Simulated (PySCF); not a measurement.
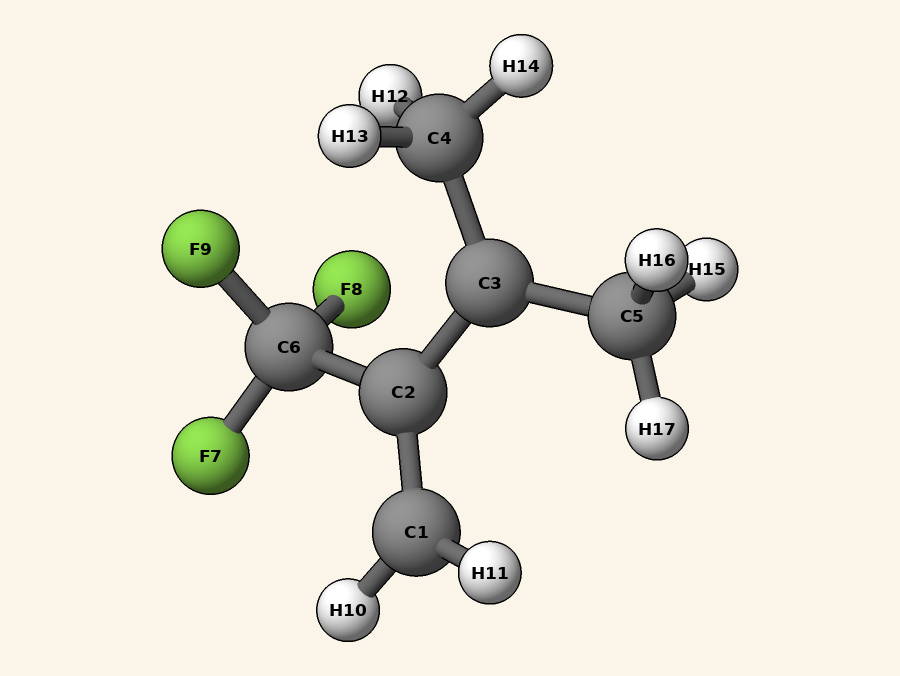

State: charge +1, singlet. Geometry: an image of a reaction path computed with GFN2-xTB, not a minimum. Properties computed with GIAO PBE0/pcSseg-1 NMR shielding, non-relativistic, gas phase (PySCF 2.14.0). Principal shieldings σ11 ≤ σ22 ≤ σ33, span Ω = σ33 − σ11, skew κ = 3(σiso − σ22)/Ω.

> Which C atom has the most anisotropic shielding?

C3, with a span of 421 ppm.

Give the shielding tensors of the C atoms.

```csv
atom,σ11,σ22,σ33,σiso,Ω,κ
C1,−99.9,−47.7,172.3,8.2,272.3,0.62
C2,−62.5,24.0,132.6,31.3,195.1,0.11
C3,−264.0,−198.4,156.5,−101.9,420.5,0.69
C4,107.4,155.8,160.6,141.3,53.2,−0.82
C5,103.4,146.4,168.9,139.6,65.4,−0.31
C6,44.2,58.9,70.8,58.0,26.6,−0.11
```

Shieldings and span in ppm.

The PBE0/pcSseg-1 NMR shielding run behind this (17 atoms in its input) took 72 s (wall time) on one thread (processor not recorded).
